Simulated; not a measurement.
Molecular dynamics of GeH5ClF2 (part 2 of 2)

Continued. System: GeH5ClF2. Method: RKS PBE0-D4/def2-SVP. Some settings of this run were made unusual or wrong on purpose.

Geometry of the input (Å):
```
Ge -0.8964  -1.2310  -0.0430
Cl 0.2359  -0.6198  1.7397
H  0.1433  -1.5805  -1.1013
H  -1.6813  -2.4514  0.4467
H  -1.7957  -0.0502  -0.3910
H  0.9151  1.6430  -0.8729
F  0.4854  1.2566  -1.6099
H  1.1298  1.1358  1.1393
F  1.4638  1.8975  0.6924
```

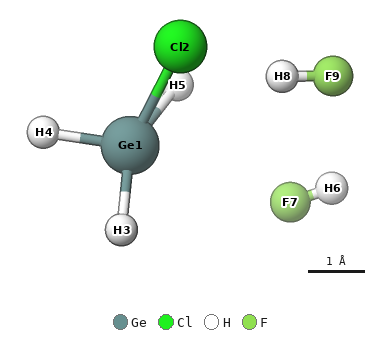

The geometry at step 16 of the log (ball-and-stick view, seen at a tilt; atoms are numbered from 1 in the order of the input).

**Trajectory as extended XYZ, continued**
```
9
Properties=species:S:1:pos:R:3:forces:R:3 step=7 time_fs=3.5 energy=-74523.16790 temperature=5370.3
Ge   -0.8621   -1.2326   -0.0343    0.6418  -4.8341  -1.6893
Cl    0.1776   -0.6018    1.7305    1.6753  -0.5110   1.6075
H    -0.0570   -1.9027   -1.2807   -0.3990   1.0429   1.1530
H    -1.8467   -2.3972    0.4157    0.4994   0.5720  -0.0856
H    -1.3945    0.0053    0.1704   -2.4120   3.7822  -1.0697
H     1.1214    2.0415   -0.9844   -3.5393  -4.1720  -2.5849
F     0.4302    1.2949   -1.6390    3.3908   3.7031   3.0633
H     1.0918    1.0382    1.0208   -0.1661  -0.2201   0.0041
F     1.4860    1.8272    0.6990    0.3093   0.6370  -0.3985
9
Properties=species:S:1:pos:R:3:forces:R:3 step=8 time_fs=4.0 energy=-74523.10071 temperature=5293.2
Ge   -0.8571   -1.2335   -0.0332   -0.2416  -3.6485  -1.7763
Cl    0.1696   -0.5993    1.7295    1.9492  -0.6165   1.9073
H    -0.0891   -1.9418   -1.2980   -0.3491   1.1687   1.2381
H    -1.8667   -2.3854    0.4105    0.5367   0.6145  -0.0650
H    -1.3625    0.0533    0.2417   -1.9149   2.5053  -1.3828
H     1.1208    2.0641   -1.0264   -3.6089  -4.2879  -2.4462
F     0.4239    1.3020   -1.6415    3.4675   3.8289   2.8925
H     1.0830    1.0183    1.0057    0.0533   0.2028  -0.1293
F     1.4894    1.8176    0.6997    0.1076   0.2326  -0.2382
9
Properties=species:S:1:pos:R:3:forces:R:3 step=9 time_fs=4.5 energy=-74523.06094 temperature=5249.0
Ge   -0.8520   -1.2345   -0.0322   -1.0345  -2.4486  -1.7479
Cl    0.1617   -0.5969    1.7286    2.2080  -0.7275   2.1989
H    -0.1220   -1.9780   -1.3124   -0.2732   1.2686   1.2955
H    -1.8854   -2.3720    0.4051    0.5630   0.6415  -0.0348
H    -1.3351    0.1073    0.3096   -1.5132   1.2541  -1.7819
H     1.1115    2.0763   -1.0742   -3.6300  -4.3360  -2.2904
F     0.4180    1.3096   -1.6437    3.5022   3.9040   2.6894
H     1.0743    0.9988    0.9903    0.2785   0.6147  -0.2323
F     1.4928    1.8081    0.7004   -0.1008  -0.1709  -0.0965
9
Properties=species:S:1:pos:R:3:forces:R:3 step=10 time_fs=5.0 energy=-74523.03392 temperature=5220.0
Ge   -0.8469   -1.2356   -0.0312   -1.6838  -1.4183  -1.6784
Cl    0.1540   -0.5945    1.7278    2.4407  -0.8397   2.4707
H    -0.1556   -2.0113   -1.3237   -0.1769   1.3412   1.3273
H    -1.9028   -2.3572    0.3997    0.5772   0.6528   0.0036
H    -1.3113    0.1643    0.3733   -1.2420   0.2111  -2.1814
H     1.0936    2.0782   -1.1276   -3.5549  -4.2652  -2.0765
F     0.4125    1.3177   -1.6456    3.4456   3.8729   2.4189
H     1.0663    0.9808    0.9744    0.4840   0.9701  -0.2954
F     1.4961    1.7985    0.7010   -0.2899  -0.5248   0.0112
9
Properties=species:S:1:pos:R:3:forces:R:3 step=11 time_fs=5.5 energy=-74523.01933 temperature=5203.7
Ge   -0.8419   -1.2368   -0.0302   -2.1915  -0.6189  -1.6190
Cl    0.1464   -0.5921    1.7272    2.6397  -0.9481   2.7146
H    -0.1895   -2.0413   -1.3319   -0.0658   1.3868   1.3350
H    -1.9188   -2.3407    0.3942    0.5783   0.6485   0.0482
H    -1.2905    0.2218    0.4318   -1.0834  -0.5666  -2.5217
H     1.0671    2.0699   -1.1859   -3.2815  -3.9625  -1.7361
F     0.4074    1.3263   -1.6471    3.1938   3.6175   2.0194
H     1.0595    0.9651    0.9577    0.6500   1.2373  -0.3173
F     1.4995    1.7889    0.7016   -0.4396  -0.7939   0.0769
9
Properties=species:S:1:pos:R:3:forces:R:3 step=12 time_fs=6.0 energy=-74523.00065 temperature=5178.8
Ge   -0.8370   -1.2379   -0.0293   -2.5815  -0.0359  -1.5909
Cl    0.1390   -0.5899    1.7268    2.8018  -1.0477   2.9262
H    -0.2237   -2.0680   -1.3368    0.0559   1.4068   1.3198
H    -1.9334   -2.3228    0.3889    0.5649   0.6292   0.0973
H    -1.2723    0.2779    0.4842   -1.0025  -1.0982  -2.7773
H     1.0328    2.0521   -1.2483   -2.6140  -3.2043  -1.1681
F     0.4028    1.3353   -1.6484    2.5492   2.9088   1.3961
H     1.0542    0.9524    0.9403    0.7604   1.3941  -0.3014
F     1.5028    1.7791    0.7022   -0.5343  -0.9529   0.0983
9
Properties=species:S:1:pos:R:3:forces:R:3 step=13 time_fs=6.5 energy=-74522.91105 temperature=5069.6
Ge   -0.8321   -1.2391   -0.0285   -2.8796   0.3749  -1.5941
Cl    0.1318   -0.5877    1.7266    2.9277  -1.1349   3.1049
H    -0.2577   -2.0914   -1.3386    0.1844   1.4029   1.2820
H    -1.9467   -2.3033    0.3838    0.5363   0.5962   0.1492
H    -1.2564    0.3315    0.5300   -0.9677  -1.4319  -2.9470
H     0.9923    2.0266   -1.3136   -1.2047  -1.5834  -0.2473
F     0.3985    1.3447   -1.6495    1.1626   1.3351   0.4279
H     1.0508    0.9430    0.9222    0.8020   1.4243  -0.2535
F     1.5060    1.7693    0.7029   -0.5608  -0.9833   0.0778
9
Properties=species:S:1:pos:R:3:forces:R:3 step=14 time_fs=7.0 energy=-74522.61872 temperature=4735.5
Ge   -0.8274   -1.2402   -0.0277   -3.1082   0.6638  -1.6186
Cl    0.1248   -0.5855    1.7267    3.0213  -1.2084   3.2522
H    -0.2913   -2.1114   -1.3373    0.3151   1.3791   1.2254
H    -1.9587   -2.2823    0.3790    0.4939   0.5527   0.2020
H    -1.2429    0.3816    0.5688   -0.9554  -1.6239  -3.0450
H     0.9489    1.9973   -1.3795    1.4199   1.4719   1.0839
F     0.3944    1.3543   -1.6505   -1.4420  -1.6791  -0.9417
H     1.0492    0.9370    0.9034    0.7628   1.3151  -0.1803
F     1.5092    1.7593    0.7036   -0.5074  -0.8712   0.0222
9
Properties=species:S:1:pos:R:3:forces:R:3 step=15 time_fs=7.5 energy=-74522.01896 temperature=4084.2
Ge   -0.8228   -1.2414   -0.0270   -3.2856   0.8793  -1.6508
Cl    0.1180   -0.5835    1.7269    3.0888  -1.2689   3.3711
H    -0.3241   -2.1281   -1.3331    0.4442   1.3405   1.1551
H    -1.9695   -2.2601    0.3748    0.4406   0.5024   0.2536
H    -1.2317    0.4278    0.6003   -0.9505  -1.7287  -3.0929
H     0.9088    1.9716   -1.4428    5.3610   6.1261   2.5183
F     0.3900    1.3637   -1.6517   -5.3679  -6.3014  -2.4072
H     1.0495    0.9342    0.8842    0.6334   1.0585  -0.0894
F     1.5123    1.7492    0.7042   -0.3639  -0.6079  -0.0578
9
Properties=species:S:1:pos:R:3:forces:R:3 step=16 time_fs=8.0 energy=-74521.32661 temperature=3363.6
Ge   -0.8182   -1.2425   -0.0263   -3.4216   1.0583  -1.6758
Cl    0.1114   -0.5815    1.7273    3.1354  -1.3177   3.4644
H    -0.3558   -2.1416   -1.3261    0.5722   1.2848   1.0660
H    -1.9792   -2.2367    0.3711    0.3750   0.4448   0.3043
H    -1.2227    0.4699    0.6243   -0.9464  -1.7763  -3.1054
H     0.8816    1.9605   -1.5000    9.0263  10.5486   3.1238
F     0.3850    1.3722   -1.6531   -9.0247 -10.7039  -3.0372
H     1.0513    0.9339    0.8648    0.4103   0.6566   0.0094
F     1.5153    1.7391    0.7049   -0.1264  -0.1953  -0.1495
9
Properties=species:S:1:pos:R:3:forces:R:3 step=17 time_fs=8.5 energy=-74521.09430 temperature=3111.3
Ge   -0.8138   -1.2435   -0.0257   -3.5281   1.2502  -1.6725
Cl    0.1051   -0.5797    1.7281    3.1605  -1.3523   3.5306
H    -0.3862   -2.1520   -1.3166    0.6995   1.2095   0.9531
H    -1.9881   -2.2121    0.3682    0.2965   0.3797   0.3541
H    -1.2160    0.5078    0.6410   -0.9303  -1.8145  -3.0990
H     0.8760    1.9747   -1.5498    9.2919  10.9873   2.2947
F     0.3788    1.3794   -1.6550   -9.2890 -11.1357  -2.2256
H     1.0541    0.9352    0.8455    0.1035   0.1333   0.1035
F     1.5184    1.7289    0.7055    0.1956   0.3424  -0.2388
9
Properties=species:S:1:pos:R:3:forces:R:3 step=18 time_fs=9.0 energy=-74521.36225 temperature=3364.2
Ge   -0.8095   -1.2446   -0.0252   -3.6120   1.4701  -1.6322
Cl    0.0989   -0.5779    1.7290    3.1664  -1.3742   3.5717
H    -0.4149   -2.1595   -1.3047    0.8247   1.1146   0.8160
H    -1.9962   -2.1867    0.3661    0.2078   0.3098   0.4016
H    -1.2116    0.5413    0.6502   -0.8999  -1.8608  -3.0831
H     0.8926    2.0151   -1.5941    5.8759   6.9674   1.0292
F     0.3715    1.3852   -1.6571   -5.8772  -7.1195  -0.9713
H     1.0571    0.9368    0.8263   -0.2548  -0.4531   0.1782
F     1.5214    1.7187    0.7061    0.5690   0.9457  -0.3101
9
Properties=species:S:1:pos:R:3:forces:R:3 step=19 time_fs=9.5 energy=-74521.58214 temperature=3594.5
Ge   -0.8053   -1.2455   -0.0247   -3.6747   1.6978  -1.5583
Cl    0.0930   -0.5762    1.7302    3.1586  -1.3885   3.5934
H    -0.4417   -2.1644   -1.2910    0.9465   1.0003   0.6549
H    -2.0038   -2.1605    0.3650    0.1127   0.2382   0.4454
H    -1.2092    0.5703    0.6520   -0.8634  -1.8969  -3.0574
H     0.9233    2.0722   -1.6360    1.8155   2.0778   0.3834
F     0.3634    1.3901   -1.6594   -1.8235  -2.2388  -0.3320
H     1.0596    0.9373    0.8076   -0.6060  -1.0048   0.2196
F     1.5246    1.7087    0.7067    0.9343   1.5150  -0.3490
9
Properties=species:S:1:pos:R:3:forces:R:3 step=20 time_fs=10.0 energy=-74521.49984 temperature=3517.0
Ge   -0.8012   -1.2465   -0.0242   -3.7227   1.9308  -1.4482
Cl    0.0872   -0.5746    1.7316    3.1382  -1.3968   3.5980
H    -0.4662   -2.1669   -1.2756    1.0634   0.8663   0.4702
H    -2.0112   -2.1338    0.3649    0.0159   0.1681   0.4835
H    -1.2090    0.5948    0.6466   -0.8207  -1.9252  -3.0243
H     0.9583    2.1344   -1.6769   -1.0278  -1.3938   0.3203
F     0.3550    1.3947   -1.6617    1.0131   1.2234  -0.2725
H     1.0605    0.9354    0.7895   -0.8731  -1.4000   0.2202
F     1.5278    1.6988    0.7072    1.2138   1.9271  -0.3472
9
Properties=species:S:1:pos:R:3:forces:R:3 step=21 time_fs=10.5 energy=-74521.22000 temperature=3222.1
Ge   -0.7973   -1.2473   -0.0238   -3.7640   2.1731  -1.3001
Cl    0.0817   -0.5731    1.7333    3.1051  -1.3986   3.5867
H    -0.4881   -2.1673   -1.2592    1.1740   0.7132   0.2633
H    -2.0186   -2.1066    0.3660   -0.0773   0.1021   0.5143
H    -1.2107    0.6148    0.6339   -0.7689  -1.9551  -2.9862
H     0.9909    2.1931   -1.7171   -2.6201  -3.3614   0.4961
F     0.3468    1.3995   -1.6640    2.5995   3.1835  -0.4501
H     1.0594    0.9301    0.7718   -0.9847  -1.5332   0.1844
F     1.5312    1.6892    0.7077    1.3364   2.0764  -0.3085
9
Properties=species:S:1:pos:R:3:forces:R:3 step=22 time_fs=11.0 energy=-74520.90123 temperature=2878.4
Ge   -0.7935   -1.2481   -0.0235   -3.8057   2.4255  -1.1157
Cl    0.0764   -0.5717    1.7352    3.0595  -1.3933   3.5607
H    -0.5073   -2.1660   -1.2421    1.2765   0.5424   0.0376
H    -2.0261   -2.0792    0.3684   -0.1612   0.0422   0.5359
H    -1.2143    0.6300    0.6140   -0.7058  -1.9924  -2.9435
H     1.0172    2.2439   -1.7561   -3.4212  -4.3645   0.7186
F     0.3389    1.4046   -1.6664    3.3961   4.1814  -0.6733
H     1.0559    0.9212    0.7546   -0.9066  -1.3630   0.1296
F     1.5348    1.6799    0.7081    1.2685   1.9218  -0.2498
9
Properties=species:S:1:pos:R:3:forces:R:3 step=23 time_fs=11.5 energy=-74520.64179 temperature=2596.0
Ge   -0.7898   -1.2488   -0.0231   -3.8541   2.6854  -0.9004
Cl    0.0713   -0.5704    1.7374    3.0022  -1.3798   3.5206
H    -0.5234   -2.1634   -1.2249    1.3689   0.3570  -0.2013
H    -2.0340   -2.0517    0.3720   -0.2299  -0.0102   0.5466
H    -1.2195    0.6405    0.5871   -0.6304  -2.0402  -2.8952
H     1.0353    2.2842   -1.7934   -3.7942  -4.8405   0.9249
F     0.3315    1.4103   -1.6689    3.7661   4.6544  -0.8797
H     1.0503    0.9090    0.7377   -0.6584  -0.9342   0.0788
F     1.5386    1.6708    0.7085    1.0297   1.5083  -0.1944
9
Properties=species:S:1:pos:R:3:forces:R:3 step=24 time_fs=12.0 energy=-74520.48568 temperature=2425.7
Ge   -0.7862   -1.2494   -0.0228   -3.9141   2.9463  -0.6632
Cl    0.0664   -0.5692    1.7398    2.9341  -1.3571   3.4671
H    -0.5362   -2.1599   -1.2081    1.4494   0.1625  -0.4447
H    -2.0425   -2.0242    0.3769   -0.2780  -0.0546   0.5448
H    -1.2263    0.6461    0.5533   -0.5420  -2.0990  -2.8389
H     1.0444    2.3130   -1.8285   -3.9482  -5.0444   1.1049
F     0.3245    1.4166   -1.6715    3.9188   4.8576  -1.0596
H     1.0431    0.8946    0.7210   -0.3024  -0.3543   0.0507
F     1.5424    1.6619    0.7089    0.6823   0.9429  -0.1611
9
Properties=species:S:1:pos:R:3:forces:R:3 step=25 time_fs=12.5 energy=-74520.44949 temperature=2387.3
Ge   -0.7828   -1.2499   -0.0226   -3.9887   3.1987  -0.4171
Cl    0.0617   -0.5681    1.7424    2.8561  -1.3243   3.4003
H    -0.5456   -2.1560   -1.1925    1.5156  -0.0329  -0.6806
H    -2.0516   -1.9969    0.3832   -0.3011  -0.0913   0.5291
H    -1.2343    0.6467    0.5126   -0.4403  -2.1675  -2.7718
H     1.0440    2.3296   -1.8609   -3.9905  -5.1079   1.2631
F     0.3181    1.4235   -1.6742    3.9618   4.9232  -1.2181
H     1.0351    0.8793    0.7043    0.0855   0.2556   0.0528
F     1.5464    1.6531    0.7093    0.3015   0.3465  -0.1577
```

**What the run reported**

| quantity | value |
| --- | --- |
| outcome | finished |
| mean temperature over the second half | 3411 K |
| trajectory | 25 steps, 12.5 fs |
| ensemble | nvt_nose_hoover |
| temperature in the input | 8000 K |
| time step | 0.5 fs |
| potential energy (last step) | −74520.4495 eV |
| mean-field energy (last step) | −74520.3137 eV |
| dispersion energy (last step) | −0.1358 eV |
| SCF solution under orbital rotations (last step) | stable |
| largest force (length of the vector) (last step) | 6.604 eV/Å |
| dipole moment (last step) | 2.46 D |
| wall time | 22 s (CPU time 2.4 min) |
| peak memory | 0.49 GiB |

**Diagnosis**

This input holds a deliberate fault: far too hot. The run converged all the same; its numbers are those of the faulty input and shouldn't be used. So short a trajectory is not equilibrated. The mean temperature stays far from the 8000 K of the thermostat over the second half: the run isn't equilibrated.

Hardware used: 8 threads of Arm Neoverse V2. The host was shared with other jobs. The program was a development build.
